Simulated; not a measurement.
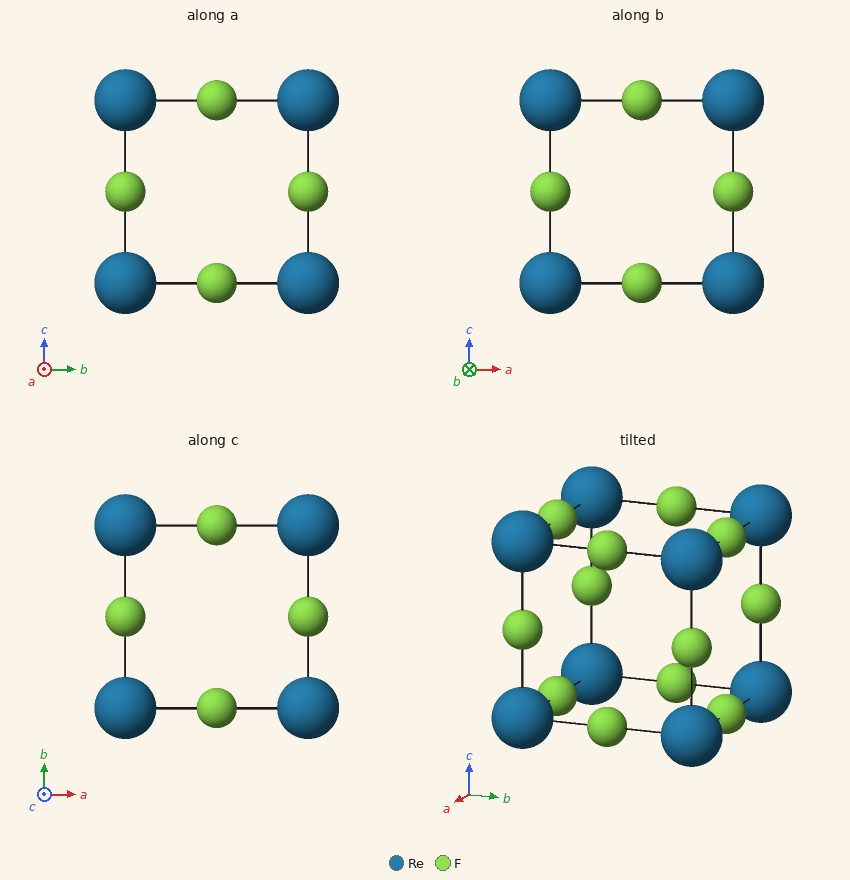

Figure: spheres-only view along the a axis, along the b axis, along the c axis and slightly off an axis. The frame is the conventional unit cell; atoms at its boundary are shown with their periodic copies.

Lattice parameters: a = 4.026 Å, b = 4.026 Å, c = 4.026 Å, α = 90.00°, β = 90.00°, γ = 90.00°.

> Set out the cell and atoms as a table of Wyckoff sites.

Space group Pm-3m (No. 221).
```tsv
atom	site	x	y	z
Re	1a	0.0000	0.0000	0.0000
F	3d	0.5000	0.0000	0.0000
```

The structure was taken from a structure type filled with these elements by a generator (whether the compound takes this form wasn't checked). The cell was then set to another volume. It was run through an electronic-structure code as a DFT input.

Cost: the PBEsol single point behind this (4 atoms in its input) took 6 s of wall time on 4 threads (processor not recorded). The program was a development build.
